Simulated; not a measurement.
# Stretching a chain: linear Au chain

Runs of a linear Au chain, by LDA; each point is a run of its own. Spin–orbit coupling is left out.

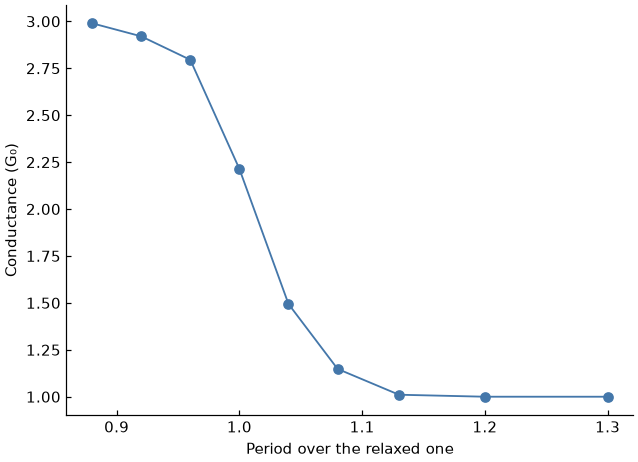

At the relaxed period the conductance is 2.21 G₀; squeezed to 0.88 of it the chain has 2.99 and drawn out to 1.30 it has 1.000. Single conductances are uncertain: the largest of the program's own error estimates, for resonances and band edges, reaches 34 %, and others add to it. The atoms stay evenly spaced along the axis here, where a real chain might bend, pair up or break. The values count the open channels of a perfect chain, without contacts. Thermal smearing keeps some of them from being whole numbers.

| Period over the relaxed one | Conductance (G₀) |
| --- | --- |
| 0.88 | 3.0 |
| 0.92 | 2.9 |
| 0.96 | 2.8 |
| 1 | 2.2 |
| 1.04 | 1.5 |
| 1.08 | 1.1 |
| 1.13 | 1.0 |
| 1.2 | 1.0 |
| 1.3 | 1.00 |

Values given without a source come from calculations.

Wall times in the study that this comes from, which may hold more runs than are used here (SCF and transmission, LDA, spin-polarised, Au, 1 atom, cutoff 420 eV), all on 4 threads of Arm Neoverse V1, shared host:

| k-mesh | wall time |
| --- | --- |
| 1×1×37 | 18 s |
| 1×1×35 | 17 s |
| 1×1×34 | 17 s |
| 1×1×33 | 21 s |
| 1×1×31 | 20 s |
| 1×1×30 | 20 s |
| 1×1×29 | 13 s |
| 1×1×27 | 12 s |
| 1×1×25 | 13 s |
